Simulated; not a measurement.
# Run report: PtC₁₈, geometry relaxation (part 2 of 2)

PtC₁₈ (slab, 19 atoms in the cell); DFT PBEsol, scalar-relativistic, plane waves, PAW, no spin polarisation; cutoff 420 eV, 2×2×1 k-mesh, Gaussian smearing of 0.02 eV. It belongs to a series of runs on one base structure; here: end point A relaxed.

Geometry of the input (Å; fractional positions):
```
7.3980  0.0000  0.0000
-3.6990  6.4069  0.0000
0.0000  0.0000  12.0000
C  0.0000  0.0000  0.0833
C  0.2222  0.1111  0.0833
C  0.0000  0.3333  0.0833
C  0.2222  0.4444  0.0833
C  -0.0000  0.6667  0.0833
C  0.2222  0.7778  0.0833
C  0.3333  0.0000  0.0833
C  0.5556  0.1111  0.0833
C  0.3333  0.3333  0.0833
C  0.5556  0.4444  0.0833
C  0.3333  0.6667  0.0833
C  0.5556  0.7778  0.0833
C  0.6667  0.0000  0.0833
C  0.8889  0.1111  0.0833
C  0.6667  0.3333  0.0833
C  0.8889  0.4444  0.0833
C  0.6667  0.6667  0.0833
C  0.8889  0.7778  0.0833
Pt 0.8325  0.3523  0.2575
```

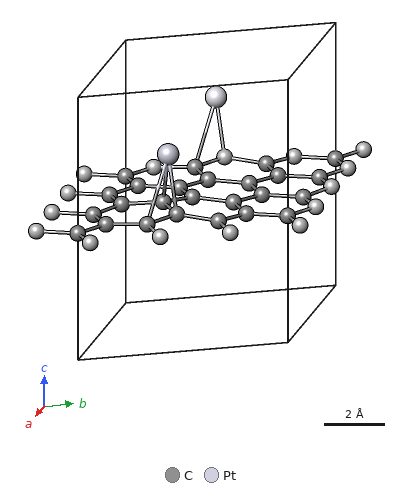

Fig. 1: The geometry at step 4 of the log (ball-and-stick view of the cell of the calculation, with the vacuum cut short, seen slightly off an axis; neighbours outside the cell are drawn fainter).

**What the program printed, continued**
```
SCF iter   1: F=—  HF=-16819.709035 eV  |F-HF|=—  |Δ(HF+E_count)|=         —  Δρ=6.72e-4  dr2=1.55e-3  ethr=1.40e-5  ⟨swp⟩=3.0  Hψ=535  notcnv=0  defer=51
preconditioner: auto → Resta (q_TF=auto, 2.007 Å⁻¹)  ε∞=2.2  [insulator: Δε(μ)=0.285 eV  Ē_g=13.001 eV  σ=0.020 eV  W_gap=1.00  n_scr=84 (ndim 8)  ℏωp=14.1 eV  f_vac=0.640  D(μ)=0.00/eV (n_scr^D=0)  ε∞_Penn≈2.2  vacuum switching on, ρ_ref=1.2e-2 e/Å³]
SCF iter   2: F=—  HF=-16819.708567 eV  |F-HF|=—  |Δ(HF+E_count)|=   4.68e-4  Δρ=2.92e-4  dr2=2.36e-4  ethr=1.72e-6  ⟨swp⟩=2.0  Hψ=380  notcnv=0  defer=51
SCF iter   3: F=—  HF=-16819.708549 eV  |F-HF|=—  |Δ(HF+E_count)|=   1.86e-5  Δρ=1.70e-4  dr2=3.40e-4  ethr=2.62e-7  ⟨swp⟩=2.0  Hψ=381  notcnv=0  defer=51
SCF iter   4: F=—  HF=-16819.708494 eV  |F-HF|=—  |Δ(HF+E_count)|=   5.49e-5  Δρ=5.00e-5  dr2=1.07e-5  ethr=2.62e-7  ⟨swp⟩=2.0  Hψ=248  notcnv=0  defer=51
SCF iter   5: F=—  HF=-16819.708526 eV  |F-HF|=—  |Δ(HF+E_count)|=   3.23e-5  Δρ=1.70e-5  dr2=9.08e-7  ethr=1.19e-8  ⟨swp⟩=2.0  Hψ=301  notcnv=0  defer=51
SCF iter   6: F=-16819.708526 eV  HF=-16819.708526 eV  |F-HF|=3.29e-8  |Δ(HF+E_count)|=   1.72e-7  Δρ=3.43e-6  dr2=8.60e-8  ethr=1.11e-10  ⟨swp⟩=4.0  Hψ=1018  notcnv=0
SCF 7 converged in 6 iterations: F = -16819.708526 eV  dr2 = 8.60e-8
relax step   7: F+E_penalty+E_count = -16819.70852615 eV  Δ(F+E_penalty+E_count) = -4.636e-4 eV  max|allowed force component| = 6.617e-2 eV/Å  Δτ_max = 0.0086 Å  (6 SCF iters, accepted)
SCF iter   1: F=—  HF=-16819.708738 eV  |F-HF|=—  |Δ(HF+E_count)|=         —  Δρ=1.88e-4  dr2=1.27e-4  ethr=1.17e-6  ⟨swp⟩=2.0  Hψ=516  notcnv=0  defer=51
preconditioner: auto → Resta (q_TF=auto, 2.007 Å⁻¹)  ε∞=2.2  [insulator: Δε(μ)=0.296 eV  Ē_g=13.002 eV  σ=0.020 eV  W_gap=1.00  n_scr=84 (ndim 8)  ℏωp=14.1 eV  f_vac=0.640  D(μ)=0.00/eV (n_scr^D=0)  ε∞_Penn≈2.2  vacuum switching on, ρ_ref=1.2e-2 e/Å³]
SCF iter   2: F=—  HF=-16819.708710 eV  |F-HF|=—  |Δ(HF+E_count)|=   2.84e-5  Δρ=8.41e-5  dr2=2.94e-5  ethr=1.41e-7  ⟨swp⟩=3.0  Hψ=457  notcnv=0  defer=51
SCF iter   3: F=—  HF=-16819.708726 eV  |F-HF|=—  |Δ(HF+E_count)|=   1.67e-5  Δρ=5.50e-5  dr2=3.32e-5  ethr=3.27e-8  ⟨swp⟩=2.5  Hψ=389  notcnv=0  defer=51
SCF iter   4: F=—  HF=-16819.708721 eV  |F-HF|=—  |Δ(HF+E_count)|=   4.92e-6  Δρ=1.07e-5  dr2=5.20e-7  ethr=3.27e-8  ⟨swp⟩=2.0  Hψ=248  notcnv=0  defer=51
SCF iter   5: F=-16819.708721 eV  HF=-16819.708721 eV  |F-HF|=4.22e-8  |Δ(HF+E_count)|=   3.75e-9  Δρ=3.96e-6  dr2=8.21e-8  ethr=1.11e-10  ⟨swp⟩=5.0  Hψ=928  notcnv=0
SCF 8 converged in 5 iterations: F = -16819.708721 eV  dr2 = 8.21e-8
relax step   8: F+E_penalty+E_count = -16819.70872141 eV  Δ(F+E_penalty+E_count) = -1.953e-4 eV  max|allowed force component| = 3.041e-3 eV/Å  Δτ_max = 0.0019 Å  (5 SCF iters, accepted)
SCF converged after 5 iterations
Free energy (F): -16819.708721 eV
Harris-Foulkes:  -16819.708721 eV  (|F-HF|=4.22e-8)
Internal energy: -16819.708721 eV  (E = F + TS)
E sigma→0 (E₀):  -16819.708721 eV
Fermi energy:    -0.301387 eV
--- Per-component energies (eV) ---
  E_band       = -1221.442954
  E_kinetic    = 2276.264267
  E_local      = -22958.634465  (includes V_loc(G=0)·N_el)
  E_nonlocal   = 699.673058
  E_hartree    = 10271.630743
  E_xc         = -1114.075258
  E_vxc        = -1362.974081  (∫ρ·V_xc dr)
  E_paw        = -11036.873269  (= ΣΔE_a)
  E_vpaw       = -419.033538  (= ΣTr[D̂ρ^β])
  E_aug_tail   = 0.000336  (compensation charges beyond the density's cutoff)
  E_ewald      = 5041.639075
  E_core_change = 0.666790  (= ΣΔE_core)
  E_smearing   = -0.000000  (= −TS)
  E_closure    = 0.000000  (closes the sum)
  Σ components = -16819.708721   (vs F -16819.708721, Δ=0.00e0)
--- Forces (eV/Å), atoms counted from 1 ---
  atom   1  C      0.00014487    -0.00036149     0.00233480
  atom   2  C     -0.00139545    -0.00102175    -0.00057930
  atom   3  C     -0.00040223     0.00056611     0.00164172
  atom   4  C     -0.00086842     0.00172926    -0.00176521
  atom   5  C     -0.00184910     0.00018048     0.00068040
  atom   6  C      0.00251298    -0.00181034    -0.00225862
  atom   7  C     -0.00175418     0.00240027    -0.00124129
  atom   8  C      0.00094485    -0.00079064     0.00049207
  atom   9  C      0.00287087    -0.00149475    -0.00104098
  atom  10  C     -0.00016410     0.00089799     0.00116062
  atom  11  C      0.00222347     0.00065164    -0.00007662
  atom  12  C     -0.00134847     0.00073211     0.00239663
  atom  13  C      0.00180653     0.00008982     0.00013417
  atom  14  C     -0.00178358    -0.00130193    -0.00074813
  atom  15  C     -0.00303750    -0.00020832    -0.00202112
  atom  16  C      0.00215114    -0.00018058    -0.00135436
  atom  17  C      0.00186597     0.00038735    -0.00078827
  atom  18  C     -0.00162156    -0.00033613     0.00055587
  atom  19  Pt    -0.00022463    -0.00011952     0.00231842
  max |Σ_I F_I| component: 1.59e-4 eV/Å
--- Relaxed structure (8 steps of the walk, 8 accepted, 0 SCFs on fresh bases) ---
  F+E_penalty+E_count = -16819.70872141 eV   max|allowed force component| = 3.041e-3 eV/Å
  atoms:
    - { symbol: C, position: [0.0036054414462768055, -0.0015639710857147586, 0.07851269480450075] }
    - { symbol: C, position: [0.2248574855592719, 0.10906377250359721, 0.08059140527124893] }
    - { symbol: C, position: [0.00564716740953311, 0.330670060908831, 0.08528454618076506] }
    - { symbol: C, position: [0.2245215506015037, 0.4422710619592499, 0.08082426403599356] }
    - { symbol: C, position: [0.005651495942556817, 0.6682462006384201, 0.08529135455402527] }
    - { symbol: C, position: [0.2245225213154483, 0.7755258682262831, 0.08083251711470546] }
    - { symbol: C, position: [0.33679167568547463, -0.001596353185562002, 0.08083226883982951] }
    - { symbol: C, position: [0.5556657790289995, 0.10568232336792513, 0.08529844662141456] }
    - { symbol: C, position: [0.33678422553056064, 0.3316556213205957, 0.08082647669253114] }
    - { symbol: C, position: [0.555661911048916, 0.4432477464927242, 0.08529438143849744] }
    - { symbol: C, position: [0.33645211501425043, 0.6648631998587666, 0.08058839739842649] }
    - { symbol: C, position: [0.557707155449882, 0.7754851397304978, 0.07851391556087095] }
    - { symbol: C, position: [0.6699332394846705, -0.0021681412272267736, 0.07990641985490032] }
    - { symbol: C, position: [0.8913799341924469, 0.10855336026789708, 0.07990583186269573] }
    - { symbol: C, position: [0.6665560292594557, 0.32990971917349926, 0.09830654746682121] }
    - { symbol: C, position: [0.8947630978857974, 0.4440177661149627, 0.09829483117140933] }
    - { symbol: C, position: [0.6699319180131535, 0.6653678419695016, 0.07990830562180379] }
    - { symbol: C, position: [0.8913788792740556, 0.7760915598971955, 0.07990215911145623] }
    - { symbol: Pt, position: [0.780699077857746, 0.3869804230685559, 0.25858463639810414] }
```

**Trajectory as extended XYZ (Å, eV, eV/Å), 8 frames, from step=1 to step=8**
```
19
Lattice="7.3980 0.0000 0.0000 -3.6990 6.4069 0.0000 0.0000 0.0000 12.0000" Properties=species:S:1:pos:R:3:forces:R:3 step=1 energy=-16819.19482
C     0.0000    0.0000    1.0000   -0.0376   0.3572  -0.0113
C     1.2330    0.7119    1.0000   -0.0431  -0.2908   0.0250
C    -1.2330    2.1356    1.0000    0.9719  -0.1316   0.6498
C     0.0000    2.8475    1.0000    0.1049  -0.0761  -0.1082
C    -2.4660    4.2712    1.0000    0.1389   1.2884  -0.0630
C    -1.2330    4.9831    1.0000   -0.1112  -0.4412  -0.0797
C     2.4660    0.0000    1.0000    0.1895   0.4539  -0.0285
C     3.6990    0.7119    1.0000   -0.2745  -0.9650  -0.2385
C     1.2330    2.1356    1.0000    0.1623   0.2710  -0.0466
C     2.4660    2.8475    1.0000   -0.5161  -0.0763  -0.0995
C     0.0000    4.2712    1.0000   -0.0052   0.1743  -0.0448
C     1.2330    4.9831    1.0000   -0.0570  -0.2132   0.0109
C     4.9320    0.0000    1.0000    0.1434   0.1265  -0.3124
C     6.1650    0.7119    1.0000    0.0463  -0.8831  -0.2618
C     3.6990    2.1356    1.0000   -0.7522  -0.2168   0.9616
C     4.9320    2.8475    1.0000    0.0795   0.1707   1.3469
C     2.4660    4.2712    1.0000    0.1541   0.2481  -0.0647
C     3.6990    4.9831    1.0000   -0.1143  -0.3511  -0.0942
Pt    4.8557    2.2572    3.0900   -0.0798   0.5551  -1.5423
19
Lattice="7.3980 0.0000 0.0000 -3.6990 6.4069 0.0000 0.0000 0.0000 12.0000" Properties=species:S:1:pos:R:3:forces:R:3 step=2 energy=-16819.49685
C     0.0013   -0.0057    0.9741    0.0308   0.2045   0.0300
C     1.2340    0.7037    0.9969   -0.0491  -0.2027  -0.0487
C    -1.2224    2.1265    1.0756    0.4197  -0.2240   0.0155
C     0.0053    2.8407    1.0092   -0.0247  -0.0151   0.0469
C    -2.4641    4.2815    1.0096    0.1105   0.6914  -0.1616
C    -1.2304    4.9778    0.9764   -0.1971  -0.2861  -0.0119
C     2.4674   -0.0055    0.9786    0.1315   0.3026   0.0333
C     3.6979    0.6954    0.9932   -0.0834  -0.3757  -0.1384
C     1.2341    2.1293    0.9990    0.1562   0.1956   0.0543
C     2.4594    2.8412    1.0173   -0.3284  -0.0109   0.0376
C     0.0012    4.2648    0.9784    0.0648   0.0237  -0.0306
C     1.2336    4.9729    0.9522   -0.0549  -0.1737  -0.0441
C     4.9339   -0.0112    0.9439    0.0743   0.3090   0.0453
C     6.1673    0.6962    0.9822   -0.1051  -0.2834  -0.0803
C     3.6907    2.1264    1.0920   -0.1930  -0.3202   0.3502
C     4.9340    2.8502    1.0814    0.0957   0.0860   0.6297
C     2.4668    4.2658    0.9773    0.0641   0.0565  -0.0265
C     3.6975    4.9783    0.9745    0.0157  -0.2059  -0.0274
Pt    4.8392    2.3771    3.0781   -0.1276   0.2289  -0.6733
19
Lattice="7.3980 0.0000 0.0000 -3.6990 6.4069 0.0000 0.0000 0.0000 12.0000" Properties=species:S:1:pos:R:3:forces:R:3 step=3 energy=-16819.54983
C     0.0038   -0.0081    0.9629    0.0804  -0.0110  -0.0244
C     1.2365    0.6979    0.9936   -0.0574  -0.0397   0.0553
C    -1.2136    2.1174    1.0930    0.1221  -0.0253  -0.1985
C     0.0098    2.8350    1.0247   -0.1734   0.0141  -0.0271
C    -2.4602    4.2913    0.9844    0.0752   0.0180   0.0012
C    -1.2289    4.9735    0.9533   -0.0708  -0.0572  -0.0140
C     2.4715   -0.0071    0.9697    0.0576   0.0577  -0.0450
C     3.6999    0.6845    0.9920   -0.0690  -0.0342   0.0650
C     1.2376    2.1263    1.0229    0.1204   0.0120  -0.0347
C     2.4555    2.8357    1.0481   -0.1269   0.0548  -0.0051
C     0.0036    4.2586    0.9685    0.0729  -0.0053   0.0139
C     1.2353    4.9651    0.9360   -0.0464  -0.0213   0.0431
C     4.9368   -0.0143    0.9388    0.0523   0.0222  -0.0530
C     6.1685    0.6869    0.9772   -0.0753   0.0728   0.0650
C     3.6883    2.1153    1.1408    0.1388  -0.0865   0.0742
C     4.9383    2.8529    1.1126    0.1705   0.1112  -0.3903
C     2.4696    4.2603    0.9732    0.0410   0.0013   0.0007
C     3.6995    4.9747    0.9534   -0.0672  -0.0041  -0.0195
Pt    4.7951    2.4594    3.0450   -0.2445  -0.0799   0.4954
19
Lattice="7.3980 0.0000 0.0000 -3.6990 6.4069 0.0000 0.0000 0.0000 12.0000" Properties=species:S:1:pos:R:3:forces:R:3 step=4 energy=-16819.62888
C     0.0163   -0.0087    0.9495    0.0086  -0.1052   0.0388
C     1.2461    0.6952    0.9923   -0.0161   0.2000  -0.0796
C    -1.1969    2.1157    1.0685   -0.0819   0.1003  -0.3229
C     0.0154    2.8330    0.9995   -0.1407  -0.0314   0.0181
C    -2.4457    4.2947    0.9778   -0.0688  -0.4070   0.0732
C    -1.2207    4.9707    0.9402    0.1176   0.1112   0.0258
C     2.4838   -0.0068    0.9643   -0.0054  -0.1148   0.0354
C     3.7076    0.6776    1.0129    0.0213   0.1003  -0.0227
C     1.2505    2.1268    1.0101    0.0047  -0.2132   0.0229
C     2.4593    2.8354    1.0536    0.0948   0.0413  -0.0192
C     0.0149    4.2570    0.9591   -0.0147   0.0165  -0.0001
C     1.2442    4.9628    0.9353   -0.0375   0.1411  -0.0302
C     4.9486   -0.0148    0.9381    0.0079  -0.1613   0.1109
C     6.1773    0.6866    0.9738    0.0013   0.2561  -0.0005
C     3.6987    2.1098    1.1773    0.2195   0.2104   0.2060
C     4.9546    2.8551    1.1299    0.2023  -0.1853   0.2854
C     2.4803    4.2598    0.9674    0.0749  -0.0287  -0.0094
C     3.7083    4.9736    0.9403   -0.0739   0.0747   0.0348
Pt    4.6041    2.4818    3.1003   -0.3151  -0.0057  -0.3686
19
Lattice="7.3980 0.0000 0.0000 -3.6990 6.4069 0.0000 0.0000 0.0000 12.0000" Properties=species:S:1:pos:R:3:forces:R:3 step=5 energy=-16819.69567
C     0.0290   -0.0088    0.9468   -0.1126  -0.0490   0.0029
C     1.2562    0.6968    0.9813    0.0654   0.1825  -0.0564
C    -1.1846    2.1193    1.0225   -0.1415   0.0025  -0.0547
C     0.0212    2.8337    0.9721    0.1185  -0.0023   0.0186
C    -2.4323    4.2878    0.9987   -0.1618  -0.2168   0.0512
C    -1.2107    4.9693    0.9523    0.1321   0.1315   0.0129
C     2.4957   -0.0073    0.9687   -0.0937  -0.1575   0.0208
C     3.7170    0.6765    1.0241    0.0907   0.0551  -0.0190
C     1.2631    2.1269    0.9902   -0.1985  -0.1843  -0.0020
C     2.4659    2.8381    1.0486    0.2467   0.0733  -0.0567
C     0.0272    4.2591    0.9592   -0.0979   0.0032   0.0045
C     1.2539    4.9662    0.9419    0.0537   0.1077  -0.0205
C     4.9614   -0.0134    0.9507   -0.1034  -0.1388   0.0701
C     6.1867    0.6934    0.9631    0.1742   0.1257  -0.0474
C     3.7108    2.1107    1.1902   -0.0508   0.1974   0.0364
C     4.9717    2.8507    1.1507    0.0758  -0.1432   0.3099
C     2.4919    4.2626    0.9682   -0.0504  -0.0783  -0.0102
C     3.7180    4.9733    0.9516    0.1054   0.0486   0.0345
Pt    4.4047    2.4704    3.1091   -0.0532   0.0413  -0.2953
19
Lattice="7.3980 0.0000 0.0000 -3.6990 6.4069 0.0000 0.0000 0.0000 12.0000" Properties=species:S:1:pos:R:3:forces:R:3 step=6 energy=-16819.70806
C     0.0320   -0.0106    0.9413   -0.0146  -0.0007  -0.0033
C     1.2588    0.6979    0.9673    0.0407   0.0328  -0.0072
C    -1.1816    2.1190    1.0230   -0.0130  -0.0248   0.0206
C     0.0248    2.8341    0.9671   -0.0078   0.0005   0.0032
C    -2.4297    4.2810    1.0226   -0.0301   0.0108   0.0146
C    -1.2075    4.9687    0.9677    0.0100  -0.0185  -0.0065
C     2.4974   -0.0106    0.9689   -0.0128   0.0305   0.0064
C     3.7197    0.6772    1.0250    0.0199  -0.0074   0.0085
C     1.2637    2.1250    0.9688    0.0423  -0.0300   0.0034
C     2.4710    2.8390    1.0239   -0.0003   0.0290   0.0151
C     0.0308    4.2604    0.9639   -0.0454  -0.0191   0.0108
C     1.2578    4.9684    0.9400    0.0211   0.0229  -0.0035
C     4.9649   -0.0134    0.9583   -0.0683  -0.0260   0.0059
C     6.1924    0.6950    0.9585    0.0397   0.0551   0.0013
C     3.7110    2.1136    1.1874   -0.0622  -0.0300  -0.0641
C     4.9764    2.8446    1.1857    0.0658   0.0282  -0.0673
C     2.4957    4.2629    0.9569   -0.0528  -0.0538   0.0091
C     3.7230    4.9719    0.9568    0.0702   0.0023   0.0121
Pt    4.3461    2.4811    3.1069   -0.0010  -0.0022   0.0441
19
Lattice="7.3980 0.0000 0.0000 -3.6990 6.4069 0.0000 0.0000 0.0000 12.0000" Properties=species:S:1:pos:R:3:forces:R:3 step=7 energy=-16819.70853
C     0.0321   -0.0102    0.9427    0.0411   0.0220   0.0021
C     1.2604    0.6990    0.9674   -0.0350  -0.0206  -0.0025
C    -1.1817    2.1183    1.0235    0.0265   0.0269  -0.0053
C     0.0251    2.8339    0.9704   -0.0169  -0.0283   0.0001
C    -2.4306    4.2814    1.0227    0.0466   0.0006  -0.0005
C    -1.2075    4.9686    0.9692   -0.0355   0.0004   0.0033
C     2.4972   -0.0101    0.9695    0.0281  -0.0007   0.0026
C     3.7202    0.6772    1.0232   -0.0351  -0.0104  -0.0026
C     1.2646    2.1247    0.9708    0.0116   0.0219  -0.0003
C     2.4713    2.8402    1.0244   -0.0199  -0.0293  -0.0051
C     0.0292    4.2595    0.9674    0.0401   0.0218  -0.0037
C     1.2576    4.9687    0.9430   -0.0415  -0.0293   0.0000
C     4.9636   -0.0142    0.9589    0.0608   0.0331   0.0003
C     6.1934    0.6957    0.9592   -0.0575  -0.0361  -0.0011
C     3.7108    2.1136    1.1788    0.0063   0.0068   0.0029
C     4.9768    2.8447    1.1779   -0.0060   0.0026   0.0083
C     2.4943    4.2625    0.9598    0.0544   0.0428  -0.0015
C     3.7242    4.9726    0.9593   -0.0662  -0.0245  -0.0036
Pt    4.3457    2.4791    3.1019   -0.0018   0.0003   0.0064
19
Lattice="7.3980 0.0000 0.0000 -3.6990 6.4069 0.0000 0.0000 0.0000 12.0000" Properties=species:S:1:pos:R:3:forces:R:3 step=8 energy=-16819.70872
C     0.0325   -0.0100    0.9422    0.0001  -0.0004   0.0023
C     1.2601    0.6988    0.9671   -0.0014  -0.0010  -0.0006
C    -1.1814    2.1186    1.0234   -0.0004   0.0006   0.0016
C     0.0250    2.8336    0.9699   -0.0009   0.0017  -0.0018
C    -2.4300    4.2814    1.0235   -0.0018   0.0002   0.0007
C    -1.2077    4.9687    0.9700    0.0025  -0.0018  -0.0023
C     2.4975   -0.0102    0.9700   -0.0018   0.0024  -0.0012
C     3.7199    0.6771    1.0236    0.0009  -0.0008   0.0005
C     1.2647    2.1249    0.9699    0.0029  -0.0015  -0.0010
C     2.4712    2.8398    1.0235   -0.0002   0.0009   0.0012
C     0.0297    4.2597    0.9671    0.0022   0.0007  -0.0001
C     1.2574    4.9684    0.9422   -0.0013   0.0007   0.0024
C     4.9642   -0.0139    0.9589    0.0018   0.0001   0.0001
C     6.1929    0.6955    0.9589   -0.0018  -0.0013  -0.0007
C     3.7108    2.1137    1.1797   -0.0030  -0.0002  -0.0020
C     4.9770    2.8448    1.1795    0.0022  -0.0002  -0.0014
C     2.4950    4.2629    0.9589    0.0019   0.0004  -0.0008
C     3.7237    4.9723    0.9588   -0.0016  -0.0003   0.0006
Pt    4.3442    2.4793    3.1030   -0.0002  -0.0001   0.0023
```

**Key numbers**

```csv
quantity,value
outcome,converged
electrons treated,90
free energy,−16819.7087 eV
Fermi energy,−0.301 eV
final volume,568.78 Å³
largest force (length of the vector) at the end,0.004 eV/Å
hardware,"1 thread of Arm Neoverse V1, 24 GiB of memory available, shared host"
wall time,52 s
peak memory,0.66 GiB
```

**Remarks**

Spin–orbit coupling is left out, which matters for Pt. The k-point mesh may be coarse for a cell of this size, so the results may not be converged.
